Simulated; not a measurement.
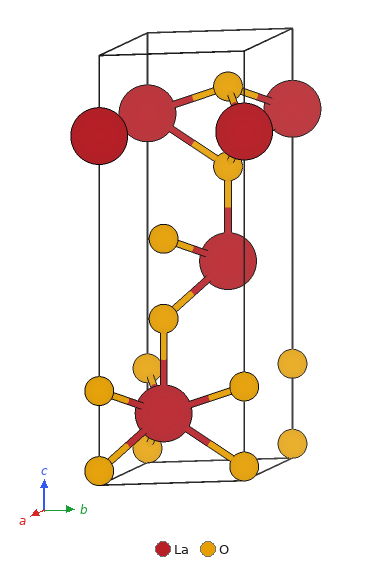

The image is a ball-and-stick drawing of a crystal, viewed slightly off an axis. The wireframe shows the conventional unit cell. Cell: a = 3.87 Å, b = 3.87 Å, c = 11.42 Å, α = 90.00°, β = 90.00°, γ = 120.00°.

Provenance: a random cell made by a generator, so it need not be a real form of the compound. Earlier steps of the study may have refined or changed the cell and positions. It was run through an electronic-structure code as a DFT input.

> What structure is drawn here?

Composition: LaO₂. The lattice is rhombohedral (trigonal R) and the space group R3m (No. 160). One cell contains 3 La, 6 O, 9 atoms in all. The neighbours of La are seven O at about 2.4 to 2.6 Å. O takes two kinds of site: 3a with three La in a trigonal pyramidal arrangement at about 2.4 Å; 3a with four La in a distorted tetrahedral arrangement at about 2.5 to 2.6 Å. The bonds build a three-dimensional framework.

Computational set-up: unnamed code, DFT PBE, scalar-relativistic, plane waves, PAW, a plane-wave cutoff of 420 eV, k-points about 0.16 Å⁻¹ apart, Gaussian smearing of 0.1 eV, no spin polarisation.

> Does it come out as a metal, or with a gap?

A metal: bands cross the Fermi level.

> Give the Bader charge of each element.

La +2.05 e; O -1.02 e.

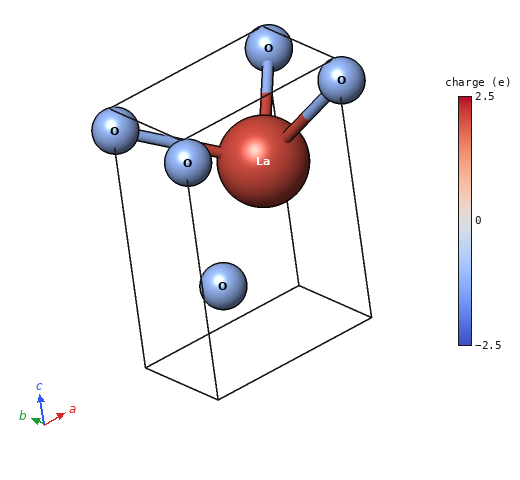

The atoms coloured by those charges. The run's cell of 3 atoms is drawn in a reduced setting, so axes and origin can differ from the first picture.

> Is the structure in equilibrium?

Yes. All forces vanish to within 0.01 eV/Å. The pressure is 0.0 GPa, close to zero.

Time and hardware: the PBE single point behind this (3 atoms in its input) took 32 s (wall time) on one thread of Intel Xeon 6975P-C (Granite Rapids), with a peak memory of 0.51 GiB. The command was `dft run input.yaml --threads 1 --pin off --max-ram 2560MiB --backend cpu --events-out ev --progress --plain --runs-dir out`. The host was shared with other jobs. The program was a development build.
